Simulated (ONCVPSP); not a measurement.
**Changing the settings of an ONCV potential for Au**

Aim: generate and test one potential in full, then change one design choice at a time and see what happens to hardness, ghosts and transferability.

Program: ONCVPSP 4.0.1. Reference atom: PBE, fully relativistic, spherical and spin-unpolarised. All values are calculated.

### Step 1. Settings

The settings as typed:

* element: gold (Au, Z = 79)
* type: optimised norm-conserving Vanderbilt (ONCV)
* frozen core: [Kr] 4d10
* valence charge: 33
* reference configuration: 4f14 5s2 5p6 5d10 (charge +1)
* partial waves: 5s: rc 1.00 bohr, ncon 3, nbas 8, qcut 5.7 1/bohr, 1 projector; 5p: rc 1.20 bohr, ncon 4, nbas 8, qcut 5.8 1/bohr, 1 projector; 5d: rc 1.35 bohr, ncon 4, nbas 8, qcut 8.4 1/bohr, 2 projectors, debl 3 Ha; 4f: rc 0.65 bohr, ncon 4, nbas 8, qcut 27 1/bohr, local
* local potential: the f channel
* core correction: Teter function, fcfact 1.75, rcfact 1.7

An earlier all-electron run gives the scale for the radii.

All-electron outer shells of the reference configuration (PBE, scalar-relativistic, ld1.x):

| shell | level (eV) | outermost node (bohr) | outermost maximum (bohr) |
| --- | --- | --- | --- |
| 5s | -116.88 | 0.48 | 0.84 |
| 4f | -89.58 | – | 0.37 |
| 5p | -68.34 | 0.52 | 0.96 |
| 5d | -15.33 | 0.56 | 1.21 |
| 6s | -13.21 | 1.11 | 2.24 |
| 6p | -6.71 | 1.31 | 3.06 |

### Step 2. The first potential

Contents of Au.dat:

```
# ATOM AND REFERENCE CONFIGURATION
# atsym  z   nc   nv     iexc    psfile
  Au 79.00    9    4        4      upf
#
#   n    l    f
    1    0    2.00
    2    0    2.00
    2    1    6.00
    3    0    2.00
    3    1    6.00
    3    2   10.00
    4    0    2.00
    4    1    6.00
    4    2   10.00
    4    3   14.00
    5    0    2.00
    5    1    6.00
    5    2   10.00
#
# PSEUDOPOTENTIAL AND OPTIMIZATION
# lmax
    3
#
#   l,   rc,      ep,       ncon, nbas, qcut
    0    1.00    0.00    3    8    5.70
    1    1.20    0.00    4    8    5.80
    2    1.35    0.00    4    8    8.40
    3    0.65    0.00    4    8   27.00
#
# LOCAL POTENTIAL
# lloc, lpopt,  rc(5),   dvloc0
    3    5    0.65    0.00
#
# VANDERBILT-KLEINMAN-BYLANDER PROJECTORs
# l, nproj, debl
    0    1    1.00
    1    1    1.50
    2    2    3.00
    3    0    1.30
#
# MODEL CORE CHARGE
# icmod, fcfact, rcfact
    3    1.75    1.70
#
# LOG DERIVATIVE ANALYSIS
# epsh1, epsh2, depsh
   -6.00    5.00    0.04
#
# OUTPUT GRID
# rlmax, drl
    6.00    0.01
#
# TEST CONFIGURATIONS
# ncnf
    4
# nvcnf
#   n    l    f
    5
    4    3   14.00
    5    0    2.00
    5    1    6.00
    5    2   10.00
    6    0    1.00
#
    4
    4    3   14.00
    5    0    2.00
    5    1    6.00
    5    2    9.00
#
    4
    4    3   14.00
    5    0    2.00
    5    1    6.00
    5    2    8.00
#
    5
    4    3   14.00
    5    0    2.00
    5    1    6.00
    5    2   10.00
    6    0    0.50
#
```

Run with:

```
$ oncvpspr.x < Au.dat > Au.out
```

Output in Au.out (without the consistency checks and plot data):

```text
ONCVPSP  (Optimized Norm-Conservinng Vanderbilt PSeudopotential)
relativistic version 4.0.1

#   n    l    f        energy (Ha)
    1    0    2.00    -2.9643847D+03
    2    0    2.00    -5.2285229D+02
    2    1    6.00    -4.3384411D+02    -5.0131291D+02
    3    0    2.00    -1.2362900D+02
    3    1    6.00    -9.9074679D+01    -1.1396332D+02
    3    2   10.00    -7.9864568D+01    -8.3063698D+01
    4    0    2.00    -2.7075727D+01
    4    1    6.00    -1.9385679D+01    -2.2955891D+01
    4    2   10.00    -1.1990476D+01    -1.2655219D+01
    4    3   14.00    -3.2213013D+00    -3.3613399D+00
    5    0    2.00    -4.2851249D+00
    5    1    6.00    -2.3483948D+00    -2.9525462D+00
    5    2   10.00    -5.4136310D-01    -5.9895937D-01

Reference configufation results
  iterations    26
  all-electron total energy (Ha)   -1.90477500D+04

Begin loop to  construct optimized pseudo wave functions
and semi-local pseudopoentials for all angular momenta

Calculating optimized projector #   1

 for l=   0

    Fraction of norm inside rc  0.630600
    Optimizing pswf for qcut=   5.71 a_B^-1,  ecut=  16.28 Ha
    Residual kinetic energy error=  7.78D-02 Ha

    Energy error per electron        Cutoff
         Ha          eV             Ha
         0.01000     0.27211      118.21
         0.00100     0.02721      246.22

Calculating optimized projector #   1

 for l=   1

    Fraction of norm inside rc  0.644652
    Optimizing pswf for qcut=   5.81 a_B^-1,  ecut=  16.89 Ha
    Residual kinetic energy error=  2.10D-02 Ha

    Energy error per electron        Cutoff
         Ha          eV             Ha
         0.01000     0.27211       36.72
         0.00100     0.02721      129.14
         0.00010     0.00272      150.69
         0.00001     0.00027      206.87

Calculating optimized projector #   1

 for l=   1

    Fraction of norm inside rc  0.748294
    Optimizing pswf for qcut=   5.81 a_B^-1,  ecut=  16.89 Ha
    Residual kinetic energy error=  1.04D-02 Ha

    Energy error per electron        Cutoff
         Ha          eV             Ha
         0.01000     0.27211       18.73
         0.00100     0.02721      125.23
         0.00010     0.00272      148.98
         0.00001     0.00027      202.36

   Wellstate for l =  2  n =  7 kap= -3
     eigenvalue =   2.4586
     asymptotic potential =   2.9586
     half-point radius =  3.2079

Calculating optimized projector #   1

 for l=   2

    Fraction of norm inside rc  0.414319
    Optimizing pswf for qcut=   8.40 a_B^-1,  ecut=  35.28 Ha
    Residual kinetic energy error=  2.47D-05 Ha

    Energy error per electron        Cutoff
         Ha          eV             Ha
         0.01000     0.27211       15.20
         0.00100     0.02721       19.19
         0.00010     0.00272       23.85
         0.00001     0.00027       68.56

Calculating optimized projector #   2

 for l=   2

    Fraction of norm inside rc  0.069693
    Optimizing pswf for qcut=   8.40 a_B^-1,  ecut=  35.28 Ha
    Residual kinetic energy error=  1.73D-05 Ha

    Energy error per electron        Cutoff
         Ha          eV             Ha
         0.01000     0.27211       15.33
         0.00100     0.02721       19.73
         0.00010     0.00272       23.67
         0.00001     0.00027       40.16

   Wellstate for l =  2  n =  7 kap=  2
     eigenvalue =   2.4010

Calculating optimized projector #   1

 for l=   2

    Fraction of norm inside rc  0.453912
    Optimizing pswf for qcut=   8.40 a_B^-1,  ecut=  35.28 Ha
    Residual kinetic energy error=  2.19D-05 Ha

    Energy error per electron        Cutoff
         Ha          eV             Ha
         0.01000     0.27211       16.26
         0.00100     0.02721       20.59
         0.00010     0.00272       24.23
         0.00001     0.00027       67.13

Calculating optimized projector #   2

 for l=   2

    Fraction of norm inside rc  0.068987
    Optimizing pswf for qcut=   8.40 a_B^-1,  ecut=  35.28 Ha
    Residual kinetic energy error=  1.55D-05 Ha

    Energy error per electron        Cutoff
         Ha          eV             Ha
         0.01000     0.27211       16.17
         0.00100     0.02721       20.95
         0.00010     0.00272       24.68
         0.00001     0.00027       38.49

Calculating optimized projector #   1

 for l=   3

    Fraction of norm inside rc  0.786733
    Optimizing pswf for qcut=  26.97 a_B^-1,  ecut= 363.76 Ha
    Residual kinetic energy error=  1.01D-05 Ha

    Energy error per electron        Cutoff
         Ha          eV             Ha
         0.01000     0.27211      277.93
         0.00100     0.02721      312.00
         0.00010     0.00272      338.20
         0.00001     0.00027      364.81

Calculating optimized projector #   1

 for l=   3

    Fraction of norm inside rc  0.795700
    Optimizing pswf for qcut=  26.97 a_B^-1,  ecut= 363.76 Ha
    Residual kinetic energy error=  1.08D-05 Ha

    Energy error per electron        Cutoff
         Ha          eV             Ha
         0.01000     0.27211      278.86
         0.00100     0.02721      313.03
         0.00010     0.00272      339.11
         0.00001     0.00027      368.29

Construct Vanderbilt / Kleinmman-Bylander projectors

B matrix Hermiticity error, ll=  2  kap= -3
   1   2   -3.6873D-04

  Orthonormal projector coefficients  2.4894E+01  1.3596E+00

B matrix Hermiticity error, ll=  2  kap=  2
   1   2   -3.9386D-04

  Orthonormal projector coefficients  2.6062E+01  1.3947E+00

 Orthonormal scalar projector coefficients, l =  1
  3.3513E+01  7.0755E-02

 Orthonormal spin-orbit projector coefficients, l =  1
 -4.0459E+00  1.1722E+00

 Orthonormal scalar projector coefficients, l =  2
  2.5353E+01  1.3775E+00  4.0719E-03  2.8030E-04

 Orthonormal spin-orbit projector coefficients, l =  2
 -6.7713E-01  1.7039E-01  3.0817E-02 -4.9827E-03

 Orthonormal scalar projector coefficients, l =  3

 Orthonormal spin-orbit projector coefficients, l =  3

Model core correction analysis
  based on d2Exc/dn_idn_j

d2excae - all-electron derivatives

   -2.663953D-02   -9.152605D-03   -6.309982D-03   -2.470309D-03
   -9.152567D-03   -2.290974D-02   -1.936533D-02   -9.595253D-03
   -6.309968D-03   -1.936537D-02   -1.839165D-02   -1.150963D-02
   -2.470309D-03   -9.595288D-03   -1.150964D-02   -1.281366D-02

d2excps - pseudofunction derivatives with no core correction

   -5.834783D-02   -1.693213D-02   -1.086866D-02   -3.179741D-03
   -1.693215D-02   -2.951310D-02   -2.569962D-02   -1.356198D-02
   -1.086869D-02   -2.569975D-02   -2.461862D-02   -1.600641D-02
   -3.179750D-03   -1.356211D-02   -1.600645D-02   -1.796599D-02

rms 2nd derivative error    9.454219E-03

rmatch, rhocmatch    0.5906   69.4155

Teter function model core charge with specified parameters

d2excps - pseudofunction derivatives with core correction

   -4.735728D-02   -1.314404D-02   -8.537167D-03   -2.598528D-03
   -1.314404D-02   -2.458796D-02   -2.203917D-02   -1.226399D-02
   -8.537162D-03   -2.203919D-02   -2.190217D-02   -1.504014D-02
   -2.598524D-03   -1.226402D-02   -1.504014D-02   -1.762227D-02

rms 2nd derivative error    5.930732E-03

Pseudoatom total energy -573.711961

Diagnostic tests using Vanderbilt-Kleinman-Bylander pseudopotentials
  relativistic with J = L +/- 1/2 projectors

   l  kap   rcore       rmatch      e in        delta e    norm test   slope test

   0  -1   1.0057738   1.0363113  -4.2851249   0.0009086   1.0000467   1.0005562

   1  -2   1.2034824   1.2400227  -2.3483948  -0.0000523   0.9999918   1.0000450
   1   1   1.2034824   1.2400227  -2.9525462  -0.0000156   0.9999961   1.0000033

   2  -3   1.3564361   1.3976205  -0.5413631  -0.0000075   1.0001134   1.0002094
   2   2   1.3564361   1.3976205  -0.5989594   0.0000372   1.0001349   1.0000997
   2  -3   1.3564361   1.3976205   2.4586369   0.0000193   1.0004866   1.0004866
   2   2   1.3564361   1.3976205   2.4406360   0.0000231   1.0004931   1.0004931

   3  -4   0.6538012   0.6736520  -3.2213013  -0.0594013   1.0051055   0.9938695
   3   3   0.6538012   0.6736520  -3.3613399   0.0806373   0.9931360   1.0080131

Diagnostic tests using Vanderbilt-Kleinman-Bylander pseudopotentials
  relativistic with scalar and spin-orbit non-local projectors

   l  kap   rcore       rmatch      e in        delta e    norm test   slope test

   0  -1   1.0057738   1.0363113  -4.2851249   0.0009086   1.0000467   1.0005562

   1  -2   1.2034824   1.2400227  -2.3483948  -0.0000523   0.9999918   1.0000450
   1   1   1.2034824   1.2400227  -2.9525462  -0.0000156   0.9999961   1.0000033

   2  -3   1.3564361   1.3976205  -0.5413631  -0.0003001   0.9999842   0.9985428
   2   2   1.3564361   1.3976205  -0.5989594  -0.0002656   1.0000276   0.9988678
   2  -3   1.3564361   1.3976205   2.4586369  -0.0001329   1.0004044   1.0004044
   2   2   1.3564361   1.3976205   2.4406360  -0.0000807   1.0004201   1.0004201

   3  -4   0.6538012   0.6736520  -3.2213013  -0.0594013   1.0051055   0.9938695
   3   3   0.6538012   0.6736520  -3.3613399   0.0806373   0.9931360   1.0080131

Ghost test for J = L + 1/2

 Testing for bound ghosts
   n   l    E NL Schr. Eq   E Basis Diag.   E Cutoff

       0                      -68.245090    185.80  WARNING - GHOST(-)
       0                       -9.155022    185.80  WARNING - GHOST(-)
   1   0       -4.284216       -4.282831    185.80

       1                      -43.511996    153.84  WARNING - GHOST(-)
   2   1       -2.348447       -2.347113    153.84

       2                      -12.117418    186.84  WARNING - GHOST(-)
   3   2       -0.541371       -0.529816    186.84

 Testing for highly-localized positive-energy ghosts
       l    <radius>/rc     E Basis Diag.   E Cutoff

Ghost test for J = L - 1/2

 Testing for bound ghosts
   n   l    E NL Schr. Eq   E Basis Diag.   E Cutoff

       0                      -68.245090    185.80  WARNING - GHOST(-)
       0                       -9.155022    185.80  WARNING - GHOST(-)
   1   0       -4.284216       -4.282831    185.80

       1                      -39.174553    153.84  WARNING - GHOST(-)
   2   1       -2.952562       -2.950888    153.84

       2                      -10.791224    186.84  WARNING - GHOST(-)
   3   2       -0.598922       -0.590190    186.84

 Testing for highly-localized positive-energy ghosts
       l    <radius>/rc     E Basis Diag.   E Cutoff

Test configuration 0

   n   l kap    f        eae           eps        diff
   1   0  -1  2.0000-2964.38469095
   2   0  -1  2.0000 -522.85229136
   2   1  -2  4.0000 -433.84411468
   2   1   1  2.0000 -501.31290544
   3   0  -1  2.0000 -123.62900212
   3   1  -2  4.0000  -99.07467948
   3   1   1  2.0000 -113.96331933
   3   2  -3  6.0000  -79.86456781
   3   2   2  4.0000  -83.06369816
   4   0  -1  2.0000  -27.07572728
   4   1  -2  4.0000  -19.38567856
   4   1   1  2.0000  -22.95589097
   4   2  -3  6.0000  -11.99047607
   4   2   2  4.0000  -12.65521945
   4   3  -4  8.0000   -3.22130129   -3.28070257   -5.94E-02
   4   3   3  6.0000   -3.36133989   -3.28070256    8.06E-02
   5   0  -1  2.0000   -4.28512488   -4.28421628    9.09E-04
   5   1  -2  4.0000   -2.34839483   -2.34844717   -5.23E-05
   5   1   1  2.0000   -2.95254619   -2.95256176   -1.56E-05
   5   2  -3  6.0000   -0.54136310   -0.54137062   -7.52E-06
   5   2   2  4.0000   -0.59895937   -0.59892218    3.72E-05

    Total energies and differences
      AE_ref= -1.90477500E+04  AE_tst= -1.90477500E+04  dif=  0.00E+00
      PS_ref= -5.73711961E+02  PS_tst= -5.73711961E+02  dif= -3.41E-13
      PSP excitation error=  3.41E-13

Test configuration 1

   n   l kap    f        eae           eps        diff
   1   0  -1  2.0000-2964.07192164
   2   0  -1  2.0000 -522.54295263
   2   1  -2  4.0000 -433.53477167
   2   1   1  2.0000 -501.00330787
   3   0  -1  2.0000 -123.31907158
   3   1  -2  4.0000  -98.76473052
   3   1   1  2.0000 -113.65341220
   3   2  -3  6.0000  -79.55489079
   3   2   2  4.0000  -82.75405189
   4   0  -1  2.0000  -26.76530042
   4   1  -2  4.0000  -19.07527050
   4   1   1  2.0000  -22.64548187
   4   2  -3  6.0000  -11.68016999
   4   2   2  4.0000  -12.34490780
   4   3  -4  8.0000   -2.91090244   -2.96877524   -5.79E-02
   4   3   3  6.0000   -3.05095257   -2.96877524    8.22E-02
   5   0  -1  2.0000   -3.97293213   -3.97265975    2.72E-04
   5   1  -2  4.0000   -2.03394354   -2.03502797   -1.08E-03
   5   1   1  2.0000   -2.63931281   -2.64016741   -8.55E-04
   5   2  -3  6.0000   -0.23194165   -0.23301445   -1.07E-03
   5   2   2  4.0000   -0.28800108   -0.28904795   -1.05E-03
   6   0  -1  1.0000   -0.21242750   -0.20993060    2.50E-03

    Total energies and differences
      AE_ref= -1.90477500E+04  AE_tst= -1.90480965E+04  dif= -3.46E-01
      PS_ref= -5.73711961E+02  PS_tst= -5.74055272E+02  dif= -3.43E-01
      PSP excitation error= -3.13E-03

Test configuration 2

   n   l kap    f        eae           eps        diff
   1   0  -1  2.0000-2964.87154194
   2   0  -1  2.0000 -523.34058789
   2   1  -2  4.0000 -434.33240130
   2   1   1  2.0000 -501.80110342
   3   0  -1  2.0000 -124.11629011
   3   1  -2  4.0000  -99.56193806
   3   1   1  2.0000 -114.45065701
   3   2  -3  6.0000  -80.35206616
   3   2   2  4.0000  -83.55123566
   4   0  -1  2.0000  -27.56238249
   4   1  -2  4.0000  -19.87228725
   4   1   1  2.0000  -23.44255053
   4   2  -3  6.0000  -12.47709332
   4   2   2  4.0000  -13.14185544
   4   3  -4  8.0000   -3.70756358   -3.76427203   -5.67E-02
   4   3   3  6.0000   -3.84764234   -3.76427202    8.34E-02
   5   0  -1  2.0000   -4.76669735   -4.76520611    1.49E-03
   5   1  -2  4.0000   -2.82194319   -2.82177862    1.65E-04
   5   1   1  2.0000   -3.43087604   -3.43049419    3.82E-04
   5   2  -3  5.4000   -0.97962482   -0.97964178   -1.70E-05
   5   2   2  3.6000   -1.04230914   -1.04226515    4.40E-05

    Total energies and differences
      AE_ref= -1.90477500E+04  AE_tst= -1.90469699E+04  dif=  7.80E-01
      PS_ref= -5.73711961E+02  PS_tst= -5.72931832E+02  dif=  7.80E-01
      PSP excitation error=  8.20E-06

Test configuration 3

   n   l kap    f        eae           eps        diff
   1   0  -1  2.0000-2965.42143620
   2   0  -1  2.0000 -523.89243536
   2   1  -2  4.0000 -434.88426766
   2   1   1  2.0000 -502.35289535
   3   0  -1  2.0000 -124.66571070
   3   1  -2  4.0000 -100.11129105
   3   1   1  2.0000 -115.00021169
   3   2  -3  6.0000  -80.90190979
   3   2   2  4.0000  -84.10117028
   4   0  -1  2.0000  -28.11011913
   4   1  -2  4.0000  -20.41984734
   4   1   1  2.0000  -23.99028785
   4   2  -3  6.0000  -13.02458799
   4   2   2  4.0000  -13.68941773
   4   3  -4  8.0000   -4.25426739   -4.30643995   -5.22E-02
   4   3   3  6.0000   -4.39443478   -4.30643994    8.80E-02
   5   0  -1  2.0000   -5.30413928   -5.30178140    2.36E-03
   5   1  -2  4.0000   -3.34745534   -3.34698984    4.65E-04
   5   1   1  2.0000   -3.96339807   -3.96244935    9.49E-04
   5   2  -3  4.8000   -1.46516294   -1.46516731   -4.37E-06
   5   2   2  3.2000   -1.53313156   -1.53305386    7.77E-05

    Total energies and differences
      AE_ref= -1.90477500E+04  AE_tst= -1.90457249E+04  dif=  2.03E+00
      PS_ref= -5.73711961E+02  PS_tst= -5.71686863E+02  dif=  2.03E+00
      PSP excitation error=  2.33E-05

Test configuration 4

   n   l kap    f        eae           eps        diff
   1   0  -1  2.0000-2964.22231690
   2   0  -1  2.0000 -522.69177578
   2   1  -2  4.0000 -433.68359662
   2   1   1  2.0000 -501.15224848
   3   0  -1  2.0000 -123.46819732
   3   1  -2  4.0000  -98.91386561
   3   1   1  2.0000 -113.80252534
   3   2  -3  6.0000  -79.70389601
   3   2   2  4.0000  -82.90304190
   4   0  -1  2.0000  -26.91467605
   4   1  -2  4.0000  -19.22464063
   4   1   1  2.0000  -22.79484954
   4   2  -3  6.0000  -11.82949534
   4   2   2  4.0000  -12.49423458
   4   3  -4  8.0000   -3.06028109   -3.11885781   -5.86E-02
   4   3   3  6.0000   -3.20032471   -3.11885781    8.15E-02
   5   0  -1  2.0000   -4.12325177   -4.12265499    5.97E-04
   5   1  -2  4.0000   -2.18545360   -2.18602431   -5.71E-04
   5   1   1  2.0000   -2.79017256   -2.79060589   -4.33E-04
   5   2  -3  6.0000   -0.38147654   -0.38201767   -5.41E-04
   5   2   2  4.0000   -0.43825175   -0.43875717   -5.05E-04
   6   0  -1  0.5000   -0.34508183   -0.34195138    3.13E-03

    Total energies and differences
      AE_ref= -1.90477500E+04  AE_tst= -1.90479575E+04  dif= -2.07E-01
      PS_ref= -5.73711961E+02  PS_tst= -5.73917680E+02  dif= -2.06E-01
      PSP excitation error= -1.72E-03
```

It took 7.6 s on 1 thread, shared host.

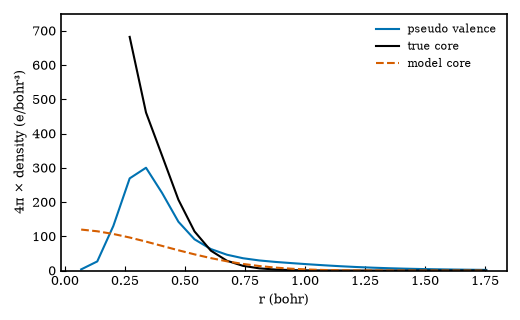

Valence density, true core and model core. The true core is left out near the nucleus, where the program caps it.

### Step 3. The configuration tests of the same run

Energies count from the reference configuration 4f14 5s2 5p6 5d10; the error is all-electron less pseudo.

| valence configuration | charge | ΔE all-electron (eV) | error AE − PS (meV) |
| --- | --- | --- | --- |
| 4f14 5s2 5p6 5d10 6s1 | 0 | -9.427 | -85 |
| 4f14 5s2 5p6 5d9 | +2 | 21.229 | +0.2 |
| 4f14 5s2 5p6 5d8 | +3 | 55.106 | +0.6 |
| 4f14 5s2 5p6 5d10 6s0.5 | +0.5 | -5.645 | -47 |

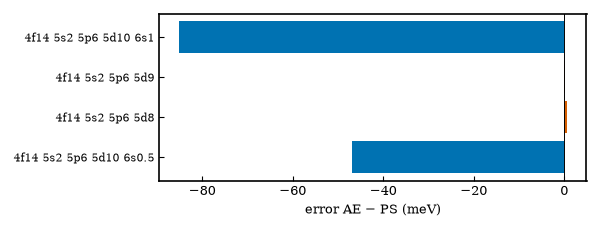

Error of the potential in each test configuration.

### Step 4. Scattering by logarithmic derivatives

Taken from the files of the generation run. The phase is arctan(r·R′/R) of the radial function R, unwrapped, with energies in Ha. A pole is an energy at which the radial function vanishes at the test radius. The pseudo phase is shifted by a multiple of π to meet the all-electron one at the reference energy. Levels narrower than the energy grid can be missing from the poles. The last column is the largest difference on the grid between −0.5 and +0.5 Ha.

```tsv
channel	radius (bohr)	reference (Ha)	poles AE	poles PS	window around the reference with phases within 0.05 rad (Ha)	largest difference near zero (rad)
s	1.02	-4.29	1.78	1.92	the whole range	0.004
p3/2	1.22	-2.35	1.30	0.69	below 1.1	0.029
p1/2	1.22	-2.95	-0.19	-0.41	below 1.1	0.030
d5/2	1.37	-0.54	2.79	2.79	the whole range	0.000
d3/2	1.37	-0.60	2.52	2.52	the whole range	0.000
f7/2	0.66	-3.22	1.29	1.55	the whole range	0.007
f5/2	0.66	-3.36	1.02	1.55	-5.6 to 4.7	0.022
```

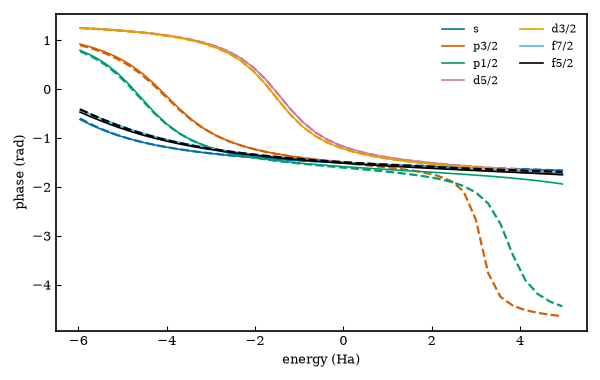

Phases by channel: all-electron solid, pseudo dashed.

(Continued in part 2 of 3.)
